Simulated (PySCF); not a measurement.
# Solver options tried on SrSe

Aim: find out which solver settings change the answer for SrSe.

Method: method and basis as typed in the scripts; program: PySCF 2.14.0.

4 further runs of the same task are left out: 1 for a known fault of the program, 3 that didn't finish.

## Step 1: The starting structure

SrSe: 2 atoms, charge 0, spin multiplicity 1.

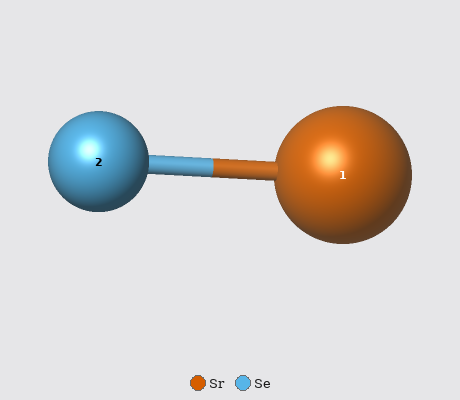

Start geometry, drawn with strontium orange, selenium blue; atoms are numbered from 1 in the order of the file.

## Step 2: The run that the others are compared with

The input, input.py:

```python
from pyscf import gto, scf, mp

mol = gto.M(
    atom='Sr 0 0 0; Se 0 0 2.627',
    basis='crenbl',
    ecp={'Sr': 'crenbl', 'Se': 'crenbl'},
    charge=0,
    spin=0,
    verbose=3,
)
mf = scf.UHF(mol)
mf.kernel()
mp.MP2(mf).kernel()
mf.dip_moment()
print('orbital energies (hartree):', [e[max(0, n-3):n+3].round(4) for e, n in zip(mf.mo_energy, mol.nelec)])
```

Command:

```bash
$ OMP_NUM_THREADS=1 python input.py
```

The log of this run is left out.

It gives: E(SCF) = -161.665685 Eh, E(MP2) − E(SCF) = -0.35615 Eh, μ = 12.82 D (of the SCF density).

The bond length is a typed value, not an optimised one.

## Step 3: Smearing width 0.2 hartree

Run 1 changes smearing width: none → 0.2 hartree; step after the SCF: mp2 → none.

Edit input.py of step 2 so:

```diff
@@ -1,2 +1,2 @@
-from pyscf import gto, scf, mp
+from pyscf import gto, scf
 
@@ -11,4 +11,4 @@
 mf = scf.UHF(mol)
+mf = scf.addons.smearing_(mf, sigma=0.2, method='fermi')
 mf.kernel()
-mp.MP2(mf).kernel()
 mf.dip_moment()
```

Command:

```bash
$ OMP_NUM_THREADS=1 python input.py
```

The log of the run:

```text
converged SCF energy = -160.640719658057  <S^2> = -2.8421709e-14  2S+1 = 1
Dipole moment(X, Y, Z, Debye): -0.00000, -0.00000,  5.47048
orbital energies (hartree): [array([-0.431 , -0.4069, -0.4069, -0.0965, -0.0147, -0.0147]), array([-0.431 , -0.4069, -0.4069, -0.0965, -0.0147, -0.0147])]
```

Wall time 0.81 s (1 thread of Intel Xeon Platinum 8559C, shared host).

The smearing width (0.2 hartree) was meant as a poor choice, so the numbers below may not describe SrSe as the base run means it. Result: E(SCF) = -160.640720 Eh, μ = 5.47 D (reversed against the base).

The energy is that at the smeared occupations, without the entropy term.

## Step 4: Second-order solver on

Run 2 changes second-order solver: off → on.

Edit input.py of step 2 so:

```diff
@@ -11,2 +11,3 @@
 mf = scf.UHF(mol)
+mf = mf.newton()
 mf.kernel()
```

Command:

```bash
$ OMP_NUM_THREADS=1 python input.py
```

The log of the run:

```text
converged SCF energy = -161.665684641165  <S^2> = 4.4687098e-10  2S+1 = 1
E(UMP2) = -162.021833163074  E_corr = -0.356148521909219
E(SCS-UMP2) = -161.995324862981  E_corr = -0.329640221816409
Dipole moment(X, Y, Z, Debye):  0.00000,  0.00000, -12.81862
orbital energies (hartree): [array([-0.2468, -0.2468, -0.2365, -0.0414,  0.0243,  0.0243]), array([-0.2468, -0.2468, -0.2365, -0.0414,  0.0243,  0.0243])]
```

Run time: 1.1 s. Hardware: 1 thread of Intel Xeon Platinum 8559C, shared host.

Result: E(SCF) = -161.665685 Eh (no change), E(MP2) − E(SCF) = -0.35615 Eh, μ = 12.82 D (of the SCF density).

## Step 5: Side by side

| run | E(SCF) (hartree) | from base (eV) | SCF dipole (D) | after the SCF |
| --- | --- | --- | --- | --- |
| base | -161.665685 | 0 | 12.82 | MP2 correlation -9.691 eV |
| smearing width 0.2 hartree (poor choice) | -160.640720 | not comparable | 5.47 | n/a |
| second-order solver on | -161.665685 | 0.0000 | 12.82 | MP2 correlation -9.691 eV |

Wall time on 1 thread of Intel Xeon Platinum 8559C, shared host, start-up included: base 0.93 s; smearing width 0.2 hartree (poor choice) 0.81 s; second-order solver on 1.1 s.

In words: The SCF energy stays the same, to the digits that matter, with second-order solver on. Rows marked «poor choice» come from settings spoiled on purpose.
